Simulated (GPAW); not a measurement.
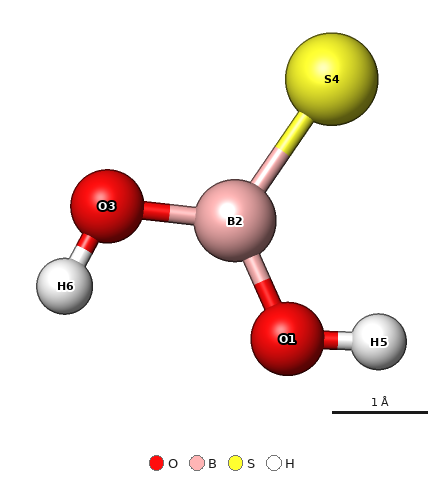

The structure (ball-and-stick view, seen on its broad side; atoms are numbered from 1 in the order of the input).

Property calculation, with input and output: BH$_{2}$SO$_{2}$

The run: property calculation of BH$_{2}$SO$_{2}$, multiplicity 2. Method and program: r2SCAN/plane waves, UKS, scalar-relativistic datasets (GPAW 26.7.0).

The geometry comes from this level: PBE0-D4/def2-TZVP.

### Input file (sp.py)
```python
import numpy as np
from ase import Atoms
from ase.units import Debye
from gpaw import GPAW, PW

# Atomic positions
atoms = Atoms('OBOSHH',
    positions=[[  0.166800,   1.048300,  -0.381600],
               [ -0.131800,  -0.234300,  -0.021200],
               [  0.605100,  -0.858600,   0.929400],
               [ -1.507300,  -1.149900,  -0.785000],
               [ -0.396500,   1.425800,  -1.059600],
               [  1.306000,  -0.295400,   1.271800]])
atoms.center(vacuum=4.5)
atoms.set_initial_magnetic_moments([0.25, 0.25, 0.25, 0.25, 0.0, 0.0])

# Calculator
dft = GPAW(mode={'name': 'pw', 'ecut': 500},
           occupations={'name': 'fermi-dirac', 'width': 0.01, 'fixmagmom': True},
           maxiter=100,
           xc='MGGA_X_R2SCAN+MGGA_C_R2SCAN',
           mixer={'name': 'pulay', 'beta': 0.1, 'nmaxold': 5, 'weight': 1.0},
           symmetry='off',
           txt='-')
atoms.calc = dft

energy = atoms.get_potential_energy()
print(f'Energy: {energy:.5f} eV')
forces = atoms.get_forces()
print('Forces (eV/Ang)')
for symbol, f in zip(atoms.symbols, forces):
    print(f'{symbol:2} {f[0]:9.4f} {f[1]:9.4f} {f[2]:9.4f}')
dipole = atoms.get_dipole_moment() / Debye
print(f'Dipole = {np.linalg.norm(dipole):.3f} D')
print('Moments:', atoms.get_magnetic_moments().round(3))
```

Machine: 1 thread of Arm Neoverse V2, 24 GiB of memory available, shared host.

Launch command:
```bash
python3 -u sp.py | tee sp.out
```

### The program's output
```
__  _  _
 | _ |_)|_||  |
 |__||  | ||/\| - 26.7.0

units:  Angstrom and eV
cores:  1
OpenMP: False

Versions:
  Python: 3.12.14
  ASE:    3.29.0
  Numpy:  2.5.5
  Scipy:  1.18.1
  Libxc:  7.0.0

        _gpaw.cpython-312-aarch64-linux-gnu.so

Input parameters:
  mode=PW(ecut=500),
  maxiter=100,
  mixer=Pulay(name='pulay', nmaxold=5, beta=0.1, weight=1.0, sigma=0.015, g_ss=None),
  occupations=Occupations(name='fermi-dirac', width=0.01, fixmagmom=True),
  symmetry=Symmetry(point_group=False, time_reversal=False),
  xc=XC(name='MGGA_X_R2SCAN+MGGA_C_R2SCAN')

Diagonalizing LCAO Hamiltonian
Converting LCAO to pw mode
        .----------------------------.
       /|                            |
      / |                            |
     /  |                            |
    /   |                            |
   /    |                            |
  /     |                            |
 *      |                            |
 |      |                            |
 |      |             H              |
 |      |           O                |
 |      |          BO                |
 |      |      S                     |
 |      |                            |
 |      .----------------------------.
 |     /                            /
 |    /                            /
 |   /                            /
 |  /                            /
 | /                            /
 |/                            /
 *----------------------------*

Atoms  # Å, Bohr magnetons
|   | symbol |        x |        y |        z |    initial magnetic moments |
|---|--------|----------|----------|----------|-----------------------------|
| 0 |      O | 6.174100 | 6.698200 | 5.178000 | ( 0.0000,  0.0000,  0.2500) |
| 1 |      B | 5.875500 | 5.415600 | 5.538400 | ( 0.0000,  0.0000,  0.2500) |
| 2 |      O | 6.612400 | 4.791300 | 6.489000 | ( 0.0000,  0.0000,  0.2500) |
| 3 |      S | 4.500000 | 4.500000 | 4.774600 | ( 0.0000,  0.0000,  0.2500) |
| 4 |      H | 5.610800 | 7.075700 | 4.500000 | ( 0.0000,  0.0000,  0.0000) |
| 5 |      H | 7.313300 | 5.354500 | 6.831400 | ( 0.0000,  0.0000,  0.0000) |

Unit cell  # Å
| periodic |         x |         y |         z |   lengths |    angles |
|----------|-----------|-----------|-----------|-----------|-----------|
|       no | 11.813300 |  0.000000 |  0.000000 | 11.813300 | 90.000000 |
|       no |  0.000000 | 11.575700 |  0.000000 | 11.575700 | 90.000000 |
|       no |  0.000000 |  0.000000 | 11.331400 | 11.331400 | 90.000000 |

Number of symmetries: 1
Symmetry operations  # r_c * U_cc + t_c -> r_c
|   | kind |            matrix            |
|---|------|------------------------------|
| 0 |  E   |  1, 0, 0,  0, 1, 0,  0, 0, 1 |

BZ-sampling:
  Number of BZ points: 1
  Number of IBZ points: 1

  Monkhorst-Pack size: [1, 1, 1]
  Monkhorst-Pack shift: [0, 0, 0]

K-points  # in reciprocal-cell coordinates
|   |                                coordinates |     weight |
|---|--------------------------------------------|------------|
| 0 | (  0.00000000,   0.00000000,   0.00000000) | 1.00000000 |

Plane wave coefficients: 19671
Cutoff: 500.0 eV

Spin-components: 2 (collinear spins)
Bands:           18
Projectors:      26
Spin-degeneracy: 1
Datatype:        float64

  Storage: CPU
  Wave functions: 11_330_496 bytes (11_330_496 per core)
  Projectors: 10_386_288 bytes (10_386_288 per core)

Parallelization:
  kpt:    1
  domain: 1
  band:   1

Density:
  Valence electrons: 23.0
  Components: 2
  Grid points: [63 60 60]
  Charge: 0.0  # |e|

Potential:
  Grid points: [63 60 60]

species:
  O:
    name:    Oxygen
    Z:       8.0
    valence: 6
    core:    2
    charge:  0.0  # [|e|]
    file:    O.PBE.gz
    compensation charges:
      type: gauss
      rc: 0.21  # [Å]
      lmax: 2
    cutoffs:
      filter: 1.17  # [Å]
      core: 0.83  # [Å]
    projectors
    | kind |    occ | energy [eV] | rcut [Å] |
    |------|--------|-------------|----------|
    |   2s |  2.000 |     -23.961 |    0.688 |
    |   2p |  4.000 |      -9.029 |    0.598 |
    |    s |        |       3.251 |    0.688 |
    |    p |        |      18.182 |    0.598 |
    |    d |        |       0.000 |    0.619 |

    Using partial waves for O as LCAO basis

  B:
    name:    Boron
    Z:       5.0
    valence: 3
    core:    2
    charge:  0.0  # [|e|]
    file:    B.PBE.gz
    compensation charges:
      type: gauss
      rc: 0.20  # [Å]
      lmax: 2
    cutoffs:
      filter: 1.14  # [Å]
      core: 1.38  # [Å]
    projectors
    | kind |    occ | energy [eV] | rcut [Å] |
    |------|--------|-------------|----------|
    |   2s |  2.000 |      -9.443 |    0.635 |
    |   2p |  1.000 |      -3.606 |    0.635 |
    |    s |        |      17.768 |    0.635 |
    |    p |        |      23.605 |    0.635 |
    |    d |        |       0.000 |    0.635 |

    Using partial waves for B as LCAO basis

  S:
    name:    Sulfur
    Z:       16.0
    valence: 6
    core:    10
    charge:  0.0  # [|e|]
    file:    S.PBE.gz
    compensation charges:
      type: gauss
      rc: 0.24  # [Å]
      lmax: 2
    cutoffs:
      filter: 1.77  # [Å]
      core: 1.66  # [Å]
    projectors
    | kind |    occ | energy [eV] | rcut [Å] |
    |------|--------|-------------|----------|
    |   3s |  2.000 |     -17.254 |    0.974 |
    |   3p |  4.000 |      -7.008 |    0.979 |
    |    s |        |       9.957 |    0.974 |
    |    p |        |      20.203 |    0.979 |
    |    d |        |       0.000 |    0.900 |

    Using partial waves for S as LCAO basis

  H:
    name:    Hydrogen
    Z:       1.0
    valence: 1
    core:    0
    charge:  0.0  # [|e|]
    file:    H.PBE.gz
    compensation charges:
      type: gauss
      rc: 0.15  # [Å]
      lmax: 2
    cutoffs:
      filter: 0.85  # [Å]
      core: 0.53  # [Å]
    projectors
    | kind |    occ | energy [eV] | rcut [Å] |
    |------|--------|-------------|----------|
    |   1s |  1.000 |      -6.494 |    0.476 |
    |    s |        |      20.717 |    0.476 |
    |    p |        |       0.000 |    0.476 |

    Using partial waves for H as LCAO basis

Reference energy: -15633.794392  # eV

eigensolver:
  PPCG
  Converge bands: occupied
  niter=2

density mixing:
  Pulay-Mixer
  Linear mixing parameters: 0.1
  Old densities: 5
  No metric

occupation numbers:
  Fixed magnetic moment: 1.000
  Fermi-Dirac:
    width: 0.0100  # eV

poisson solver:
  ecut: 4000.0  # eV

xc functional:
  name: MGGA_X_R2SCAN+MGGA_C_R2SCAN with 2 nearest neighbor stencil

Initialization done in: 2.853 s

convergence criteria:
- Maximum [total energy] change in last 3 cyles: 0.0005 eV / valence electron
- Maximum integral of absolute [dens]ity change: 0.0001 electrons / valence electron
- Maximum integral of absolute [eigenst]ate change: 4e-08 eV^2 / valence electron
maximum number of iterations: 100

SCF iterations
|iter     |     time |      energy | eigst |  dens |  magmom |
|---------|----------|-------------|-------|-------|---------|
|iter:   1| 00:00:06 |  -50.264735 | +0.29 |       |  +0.9961|
|iter:   2| 00:00:12 |  -40.358954 | -1.13 | -0.64 |  +0.9965|
|iter:   3| 00:00:17 |  -39.108523 | -0.83 | -0.71 |  +0.9979|
|iter:   4| 00:00:22 |  -39.107348 | -1.93 | -1.00 |  +0.9980|
|iter:   5| 00:00:28 |  -39.453303 | -1.51 | -1.03 |  +1.0000|
|iter:   6| 00:00:33 |  -39.434946 | -2.79 | -1.72 |  +1.0000|
|iter:   7| 00:00:38 |  -39.437778 | -2.80 | -1.80 |  +1.0000|
|iter:   8| 00:00:44 |  -39.439689c| -4.01 | -2.20 |  +1.0000|
|iter:   9| 00:00:49 |  -39.441915c| -3.71 | -2.29 |  +1.0000|
|iter:  10| 00:00:55 |  -39.441735c| -5.03 | -2.60 |  +1.0000|
|iter:  11| 00:01:00 |  -39.441998c| -4.75 | -2.70 |  +1.0000|
|iter:  12| 00:01:05 |  -39.442016c| -5.23 | -2.84 |  +1.0000|
|iter:  13| 00:01:11 |  -39.442053c| -5.21 | -3.13 |  +1.0000|
|iter:  14| 00:01:16 |  -39.442055c| -6.22 | -3.55 |  +1.0000|
|iter:  15| 00:01:22 |  -39.442054c| -7.00 | -3.67 |  +1.0000|
|iter:  16| 00:01:27 |  -39.442054c| -6.36 | -3.75 |  +1.0000|
|iter:  17| 00:01:32 |  -39.442055c| -7.15 | -4.05c|  +1.0000|
|iter:  18| 00:01:38 |  -39.442055c| -7.14 | -4.11c|  +1.0000|
|iter:  19| 00:01:43 |  -39.442055c| -7.12 | -4.29c|  +1.0000|
|iter:  20| 00:01:48 |  -39.442055c| -7.08 | -4.39c|  +1.0000|
|iter:  21| 00:01:54 |  -39.442055c| -7.12 | -4.54c|  +1.0000|
|iter:  22| 00:01:59 |  -39.442055c| -7.11 | -4.65c|  +1.0000|
|iter:  23| 00:02:05 |  -39.442055c| -7.14 | -4.73c|  +1.0000|
|iter:  24| 00:02:10 |  -39.442055c| -7.15 | -4.81c|  +1.0000|
|iter:  25| 00:02:15 |  -39.442055c| -7.08 | -4.85c|  +1.0000|
|iter:  26| 00:02:21 |  -39.442055c| -7.12 | -4.89c|  +1.0000|
|iter:  27| 00:02:26 |  -39.442055c| -7.13 | -4.95c|  +1.0000|
|iter:  28| 00:02:32 |  -39.442055c| -7.33 | -5.01c|  +1.0000|
|iter:  29| 00:02:37 |  -39.442055c| -7.26 | -5.11c|  +1.0000|
|iter:  30| 00:02:42 |  -39.442055c| -7.18 | -5.08c|  +1.0000|
|iter:  31| 00:02:48 |  -39.442055c| -7.17 | -5.19c|  +1.0000|
|iter:  32| 00:02:53 |  -39.442055c| -7.15 | -5.17c|  +1.0000|
|iter:  33| 00:02:58 |  -39.442055c| -7.13 | -5.24c|  +1.0000|
|iter:  34| 00:03:04 |  -39.442055c| -7.09 | -5.18c|  +1.0000|
|iter:  35| 00:03:09 |  -39.442055c| -7.11 | -5.30c|  +1.0000|
|iter:  36| 00:03:15 |  -39.442055c| -7.10 | -5.29c|  +1.0000|
|iter:  37| 00:03:20 |  -39.442055c| -7.09 | -5.30c|  +1.0000|
|iter:  38| 00:03:25 |  -39.442055c| -7.08 | -5.30c|  +1.0000|
|iter:  39| 00:03:31 |  -39.442055c| -7.17 | -5.30c|  +1.0000|
|iter:  40| 00:03:36 |  -39.442055c| -7.22 | -5.32c|  +1.0000|
|iter:  41| 00:03:41 |  -39.442055c| -7.36 | -5.35c|  +1.0000|
|iter:  42| 00:03:47 |  -39.442055c| -7.36 | -5.43c|  +1.0000|
|iter:  43| 00:03:52 |  -39.442055c| -7.42c| -5.43c|  +1.0000|

Converged in 43 steps
SCF loop duration: 228.983 s (5.325 s/step)
Energy contributions relative to reference atoms: (reference = -15633.794392)

Energy contributions:
  Kinetic:          27.873812
  Coulomb:         -28.723216
  Zero:             -0.072920
  External:          0.000000
  Xc:              -38.519732
  Entropy:          -0.000000
  Spinorbit:         0.000000
  ----------------------------
  Free energy:     -39.442055
  Extrapolated:    -39.442055

dipole moment: (0.117069, 0.352573, -0.068621)  # |e|*Ang

Total magnetic moment: (0.000000, 0.000000, 1.000000)

Local magnetic moments
|        x |        y |         z |
|----------|----------|-----------|
| 0.000000 | 0.000000 |  0.022105 |  # O    0
| 0.000000 | 0.000000 | -0.007737 |  # B    1
| 0.000000 | 0.000000 |  0.006312 |  # O    2
| 0.000000 | 0.000000 |  0.493692 |  # S    3
| 0.000000 | 0.000000 |  0.000094 |  # H    4
| 0.000000 | 0.000000 |  0.001893 |  # H    5

Fermi levels: -5.247, -5.631
Eigenvalues  # (at kpt = [0.000, 0.000, 0.000])
| band index |      eig [eV] | occ [0-1] |      eig [eV] | occ [0-1] |
|------------|---------------|-----------|---------------|-----------|
|          0 |       -27.617 |     1.000 |       -27.577 |     1.000 |
|        ... |               |           |               |           |
|          4 |       -13.960 |     1.000 |       -13.856 |     1.000 |
|          5 |       -10.863 |     1.000 |       -10.620 |     1.000 |
|          6 |       -10.009 |     1.000 |        -9.997 |     1.000 |
|          7 |        -9.407 |     1.000 |        -9.370 |     1.000 |
|          8 |        -8.474 |     1.000 |        -8.178 |     1.000 |
|          9 |        -8.146 |     1.000 |        -8.129 |     1.000 |
|         10 |        -7.696 |     1.000 |        -6.245 |     1.000 |
|         11 |        -6.582 |     1.000 |        -4.873 |     0.000 |
|         12 |        -0.195 |     0.000 |        -0.160 |     0.000 |
|         13 |         0.689 |     0.000 |         0.736 |     0.000 |
|         14 |         0.781 |     0.000 |         0.787 |     0.000 |
|         15 |         0.864 |     0.000 |         0.874 |     0.000 |
|         16 |         1.217 |     0.000 |         1.256 |     0.000 |
|         17 |         1.265 |     0.000 |         1.277 |     0.000 |

Gap: 1.372 eV
Transition (v -> c):
  (s=1, k=0, n=10, [0.00, 0.00, 0.00]) -> (s=1, k=0, n=11, [0.00, 0.00, 0.00])
No difference between direct/indirect transitions
vacuum-level: 0.321  # V
Energy: -39.44206 eV

Forces  # eV/Ang
|        x |        y |        z |
|----------|----------|----------|
|  0.28333 |  0.13161 |  0.16084 |  # O    0
| -0.06416 | -0.04862 | -0.03522 |  # B    1
| -0.28543 | -0.16044 | -0.07843 |  # O    2
| -0.00581 |  0.00874 | -0.01457 |  # S    3
| -0.15590 |  0.11574 | -0.18077 |  # H    4
|  0.18430 |  0.14995 |  0.08834 |  # H    5

Force computation time: 0.658  # s
Forces (eV/Ang)
O     0.2833    0.1316    0.1608
B    -0.0642   -0.0486   -0.0352
O    -0.2854   -0.1604   -0.0784
S    -0.0058    0.0087   -0.0146
H    -0.1559    0.1157   -0.1808
H     0.1843    0.1500    0.0883
Dipole = 1.815 D
Moments: [ 0.022 -0.008  0.006  0.494  0.     0.002]
```

### Summary

```json
{"quantity": "outcome", "value": "converged"}
{"quantity": "energy relative to the program's reference atoms", "value": "−39.4421 eV"}
{"quantity": "largest force", "value": "0.351 eV/Å"}
{"quantity": "dipole moment", "value": "1.81 D"}
{"quantity": "wall time", "value": "3.9 min"}
{"quantity": "peak memory", "value": "0.82 GiB"}
```
